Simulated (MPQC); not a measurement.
**CH2BN (SMILES B1C=N1): MP2/DZP (Dunning)**

Aim: the energy change on altering one bond length of CH2BN at MP2/DZP (Dunning), from 2 runs. 

Program for the calculation: MPQC 2.3.1.

7 further runs of the same task are left out: 7 set aside as unsound or not needed.

## Step 1: The structure to begin with

CH2BN: 5 atoms, total charge 0, spin state singlet. As SMILES, `B1C=N1`. The coordinates come from a GFN2-xTB relaxation.

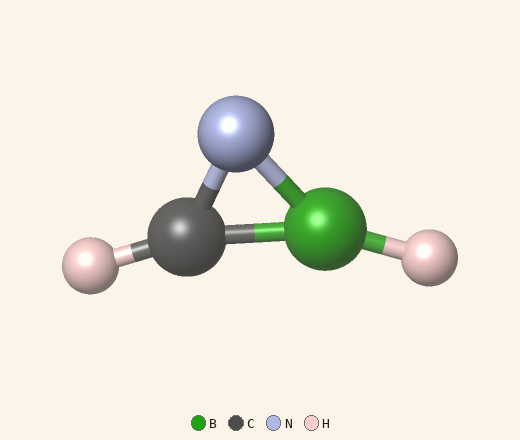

The structure, seen from a chosen angle (boron green, carbon dark grey, nitrogen light blue, hydrogen pink).

## Step 2: Energy and forces at MP2/DZP (Dunning)

mol.in reads:

```
% emacs should use -*- KeyVal -*- mode
molecule<Molecule>: (
   symmetry = c1
   unit = angstrom
   { atoms geometry } = {
      B  [ -0.695180    -0.126390    -0.264490 ]
      C  [ 0.611740     0.300510     0.218960 ]
      N  [ 0.366640    -0.976610     0.219110 ]
      H  [ -1.756790    -0.056700    -0.690500 ]
      H  [ 1.473590     0.859180     0.516910 ]
   }
)
basis<GaussianBasisSet>: (
   name = "DZP (Dunning)"
   molecule = $:molecule
)
mpqc: (
   checkpoint = no
   savestate = no
   restart = no
   do_energy = yes
   do_gradient = yes
   optimize = no
   mole<MBPT2>: (
      molecule = $:molecule
      basis = $:basis
      memory = 1000000000
      method = mp
      nfzc = 0
      reference<CLHF>: (
         molecule = $:molecule
         basis = $:basis
         total_charge = 0
         memory = 1000000000
         print_evals = yes
         maxiter = 80
         guess_wavefunction<CLHF>: (
            molecule = $:molecule
            total_charge = 0
            memory = 1000000000
            value_accuracy = 1e-3
            basis<GaussianBasisSet>: (
               name = "STO-3G"
               molecule = $:molecule
            )
         )
      )
   )
)
```

Started as:

```sh
mpqc -o mol.out mol.in
```

What it wrote, cut to the lines that bear on the results:

```text
MPQC: Massively Parallel Quantum Chemistry
[...]
      CLSCF::init: total charge = 0
[...]
      nbasis = 17
[...]
      iter     1 energy = -116.3271022057 delta = 4.00952e-01
[...]
  LUMO is    11   A =   0.116821
  total scf energy = -118.1343399321
[...]
  MP2 correlation energy [au]:         -0.396617518392
  MP2 energy [au]:                   -118.530957450451
[...]
Value of the MolecularEnergy: -118.5309574505
  Gradient of the MolecularEnergy:
      1   -0.0106028798
      2   -0.0063465268
      3   -0.0036015980
      4    0.0075672515
      5   -0.0284832907
      6    0.0050996849
      7    0.0010299702
      8    0.0381382091
      9   -0.0025044870
     10    0.0125029214
     11    0.0009952649
     12    0.0048169786
[...]
        symmetry = c1
[...]
```

Run time: 29 s. Hardware: 1 thread of Intel Xeon at 2.50GHz (Skylake/Cascade Lake), shared host; peak memory 0.29 GiB.

## Step 3: The distorted shape at the same level

job.in reads:

```
% CH2BN
molecule<Molecule>: (
  symmetry = c1
  unit = angstrom
  { atoms geometry } = {
    B  [ -0.589037 -0.133358 -0.221896 ]
    C  [ 0.717883 0.293542 0.261554 ]
    N  [ 0.472783 -0.983578 0.261704 ]
    H  [ -1.756790 -0.056700 -0.690500 ]
    H  [ 1.579733 0.852212 0.559504 ]
  }
)
basis<GaussianBasisSet>: (
  name = "DZP (Dunning)"
  molecule = $:molecule
)
mpqc: (
  checkpoint = no
  savestate = no
  restart = no
  do_energy = yes
  do_gradient = yes
  optimize = no
  mole<MBPT2>: (
    molecule = $:molecule
    basis = $:basis
    memory = 1000000000
    method = mp
    nfzc = 0
    reference<CLHF>: (
      molecule = $:molecule
      basis = $:basis
      total_charge = 0
      memory = 1000000000
      print_evals = yes
      maxiter = 80
      guess_wavefunction<CLHF>: (
        molecule = $:molecule
        total_charge = 0
        memory = 1000000000
        value_accuracy = 1e-3
        basis<GaussianBasisSet>: (
          name = "STO-3G"
          molecule = $:molecule
        )
      )
    )
  )
)
```

Started as:

```sh
mpqc -o job.out job.in
```

What it wrote, cut to the lines that bear on the results:

```text
MPQC: Massively Parallel Quantum Chemistry
[...]
      CLSCF::init: total charge = 0
[...]
      nbasis = 17
[...]
      iter     1 energy = -116.3061364273 delta = 4.01655e-01
[...]
  LUMO is    11   A =   0.116172
  total scf energy = -118.1309538778
[...]
  MP2 correlation energy [au]:         -0.396579015048
  MP2 energy [au]:                   -118.527532892854
[...]
Value of the MolecularEnergy: -118.5275328929
  Gradient of the MolecularEnergy:
      1    0.0380250530
      2   -0.0092675577
      3    0.0158818270
      4    0.0074713692
      5   -0.0295000019
      6    0.0051400364
      7    0.0017281056
      8    0.0389204054
      9   -0.0022870822
     10   -0.0367633884
     11    0.0041507164
     12   -0.0149386535
[...]
        symmetry = c1
[...]
```

Wall time 27 s (1 thread of Intel Xeon at 2.50GHz (Skylake/Cascade Lake), shared host); peak memory 0.29 GiB.

## Step 4: Results

Level: MP2/DZP (Dunning).

| quantity | value |
| --- | --- |
| first shape: total energy | -118.53096 Eh |
| first shape: HOMO energy (Hartree–Fock orbitals) | -10.68 eV |
| first shape: LUMO energy (Hartree–Fock orbitals) | 3.18 eV |
| first shape: HOMO–LUMO gap (Hartree–Fock orbitals) | 13.86 eV |
| first shape: correlation energy | -396.6 mEh |
| first shape: largest force on an atom | 1.966 eV/Å |
| distorted shape: total energy | -118.52753 Eh |
| distorted shape: HOMO energy (Hartree–Fock orbitals) | -10.74 eV |
| distorted shape: LUMO energy (Hartree–Fock orbitals) | 3.16 eV |
| distorted shape: HOMO–LUMO gap (Hartree–Fock orbitals) | 13.90 eV |
| distorted shape: correlation energy | -396.6 mEh |
| distorted shape: largest force on an atom | 2.172 eV/Å |
| energy change with the B1–H4 bond stretched from 1.146 to 1.261 Å | 0.093 eV |

What this shows: With the B1–H4 bond stretched from 1.146 to 1.261 Å the energy rises by 0.09 eV (9.0 kJ/mol). The first shape isn't relaxed at this level, so the change isn't measured from a minimum. The largest force (first shape) is 1.97 eV/Å: the shape isn't a stationary point for this species at this level.
